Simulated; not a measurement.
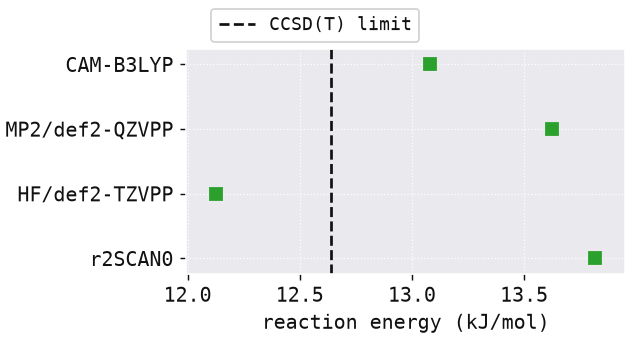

Electronic reaction energy of C₃H₉N (CCNC) + SiNH₅ (N[SiH3]) → C₂H₉NSi (CCN[SiH3]) + CH₅N (CN) (SMILES in brackets) at several levels (functionals in def2-TZVPP unless a basis is named), isolated molecules at PBE0-D4 triple-zeta geometries, minima by their frequencies, no zero-point or thermal terms. The line is frozen-core CCSD(T) at the basis limit (MP2 extrapolated from triple and quadruple zeta, plus CCSD(T) less MP2 in a smaller set). The distance of MP2/def2-QZVPP to the limit includes basis error.

What range do the values span, the line included?

Answer. From 12.1 kJ/mol (HF/def2-TZVPP) to 13.8 kJ/mol (r2SCAN0).

Give the values.

Answer.
| level | kJ/mol | less CCSD(T) limit |
| --- | --- | --- |
| CAM-B3LYP | 13.1 | 0.4 |
| MP2/def2-QZVPP | 13.6 | 1.0 |
| HF/def2-TZVPP | 12.1 | −0.5 |
| r2SCAN0 | 13.8 | 1.2 |
| CCSD(T) limit | 12.6 | 0.0 |

Caveats: one conformer of each flexible molecule.
